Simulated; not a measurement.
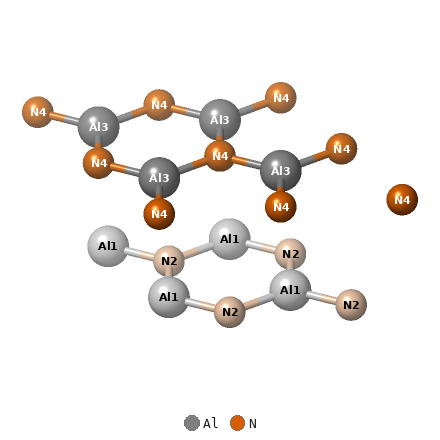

The system is a bilayer of two AlN sheets of the honeycomb type, the upper one turned by 180 degrees about the normal (4 atoms in the cell); the picture shows the structure at the first grid point; the lower layer is drawn fainter. The upper layer of a bilayer is slid over the lower one; relaxed at each slide: the heights of all atoms; the origin of the map has Al3 above Al1. Places are given modulo a cell vector. The map is drawn in real space over the plane of the slide. The grid has 6 × 6 points; 10 points were computed and 26 follow by symmetry. All energies are given in J/m² relative to the lowest grid point. The relaxed layer distance jumps between some neighbouring points. Method: DFT PBE+D3(BJ), scalar-relativistic, plane waves, PAW. Settings: cutoff 420 eV, k-mesh 9×9×1, gaussian smearing 0.05 eV, no spin polarisation.

Its coordinates:

```
CELL_PARAMETERS angstrom
3.12109 0.00000 0.00000
-1.56054 2.70294 0.00000
0.00000 0.00000 17.50000
ATOMIC_POSITIONS crystal
Al 0.33334 0.66668 0.25714
N 0.66666 0.33334 0.25657
Al 0.33334 0.66668 0.46167
N 0.00001 0.99999 0.46224
```

Range: slide of the upper layer along the first cell vector from 0.000 to 0.833; slide of the upper layer along the second cell vector from 0.000 to 0.833.

Q: What landscape does the calculation give?

A: The lowest grid point is at (2/6, 4/6) of the cell vectors. The highest grid point, (4/6, 2/6) of the cell vectors, lies 1.73 J/m² above the lowest. Facing atoms of the upper layer at the lowest point: Al above N, N above Al; at the highest: Al above a hollow, N above N. The relaxed distance between the facing planes is 2.06 Å at the lowest and 3.73 Å at the highest point.

| second ↓, first → | 0/6 | 1/6 | 2/6 | 3/6 | 4/6 | 5/6 |
| --- | --- | --- | --- | --- | --- | --- |
| 5/6 | 1.67 | 1.52 | 0.95 | 0.95 | 1.52 | 1.67 |
| 4/6 | 1.60 | 0.95 | 0.00 | 0.95 | 1.60 | 1.68 |
| 3/6 | 1.55 | 0.95 | 0.95 | 1.55 | 1.70 | 1.70 |
| 2/6 | 1.60 | 1.52 | 1.60 | 1.70 | 1.73 | 1.70 |
| 1/6 | 1.67 | 1.67 | 1.68 | 1.70 | 1.70 | 1.68 |
| 0/6 | 1.69 | 1.67 | 1.60 | 1.55 | 1.60 | 1.67 |

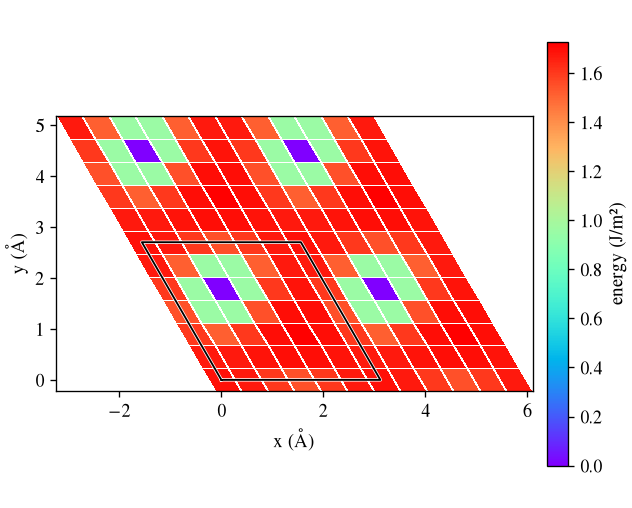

The picture shows one coloured cell a grid point, the outline of one cell of the 2 × 2 shown.

Time for the 10 points that were run: 7.5 min on 1 thread of AMD EPYC 7R43 64-Core Processor (Zen 3), with other jobs on the host.

PAW datasets: the set soft_1.
